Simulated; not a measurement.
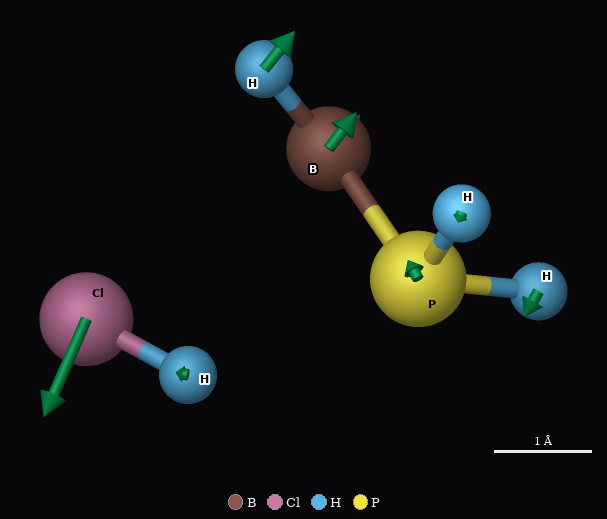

A relaxation of BPH₅Cl. The starting structure is drawn; green arrows show the displacements, 2 times their true length. The two geometries are superimposed by the best rigid fit.

A ball-and-stick model, seen at a tilt.

The run was meant to prepare an end point of a later path (reaction) calculation, from a guessed geometry; whether the relaxed structure still is that end point isn't judged here.

These are results of RKS BLYP/def2-SVP, not measurements.

Input file:
```yaml
crystal:
  periodic: [false, false, false]
  atoms:
    - { symbol: B, position_ang: [0.108444, -0.528773, -0.232747] }
    - { symbol: Cl, position_ang: [-0.159643, 0.56519, 2.615102] }
    - { symbol: H, position_ang: [1.109168, 0.138888, -0.334855] }
    - { symbol: H, position_ang: [-0.97616, -0.08396, -0.525764] }
    - { symbol: P, position_ang: [0.214448, -2.306942, 0.449226] }
    - { symbol: H, position_ang: [-0.721365, -3.03037, -0.354076] }
    - { symbol: H, position_ang: [1.435456, -2.815357, -0.09061] }
    - { symbol: H, position_ang: [-0.095147, -0.774976, 2.550124] }
basis:
  gaussian: { orbitals: def2-SVP }
hamiltonian:
  xc: blyp
relax:
  f_tol: 0.03
  max_steps: 50
output:
  orbitals: {}
```

Launched with:
```bash
dft run input.yaml --threads 1 --pin off --max-ram 2048MiB --backend cpu --events-out ev --progress --plain --runs-dir out
```

**What did the optimiser do to the structure, and how much energy did it gain?**

The atom that moves furthest after the best rigid fit is Cl2 (0.56 Å). Largest moves by element: Cl 0.56 Å, H 0.26 Å, B 0.24 Å, P 0.12 Å. Near-neighbour distances that change, for instance: Cl2–H8 1.343 → 1.310 Å, B1–P5 1.907 → 1.878 Å. Bond angles that change, for instance: B1–P5–H6 103.6° → 107.0°. After 9 accepted moves (10 points after the start) the energy has fallen by 1.24 kcal/mol. The largest force component goes from 0.82 to 0.014 eV/Å. The line search rejected the trial step at point 3 of the run, counted from 0. Cost: 37 s on 1 thread of Arm Neoverse N1, on a shared host, peak memory 0.13 GiB.

Limits of the set-up: the start holds two separate molecules, 2.6 Å apart at their closest, whose relative position is a soft coordinate and is computed without a dispersion correction.
